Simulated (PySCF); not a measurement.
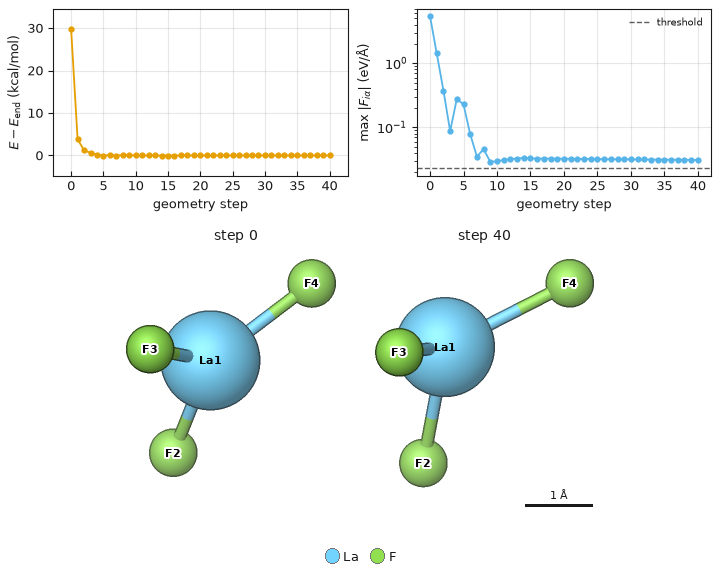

First and last geometry of a relaxation of LaF3, with the history of the run. The picture is a ball-and-stick view, seen from a free direction.

The start comes from GFN2-xTB.

Method: PBE0-D3(BJ)/def2-SVP geometry optimisation, gas phase in PySCF 2.14.0, density-fitted response routines. 

> Did the run converge, and what did it change?

The relaxation stopped without meeting its thresholds, so the last structure isn't shown to be converged. La1 moves most after the best rigid fit: 0.31 Å. Largest moves by element: La 0.31 Å, F 0.16 Å. Among the contacts that change: La1–F2 1.971 → 2.140 Å. Among the angles between lasting bonds that change: F3–La1–F4 119.9° → 114.9°, F2–La1–F3 119.9° → 116.3°. The energy falls by 29.8 kcal/mol in 40 geometry steps. Largest force component: 5.4 eV/Å at the start, 0.031 eV/Å at the end. The run took of the order of 100 core-seconds on a shared host.
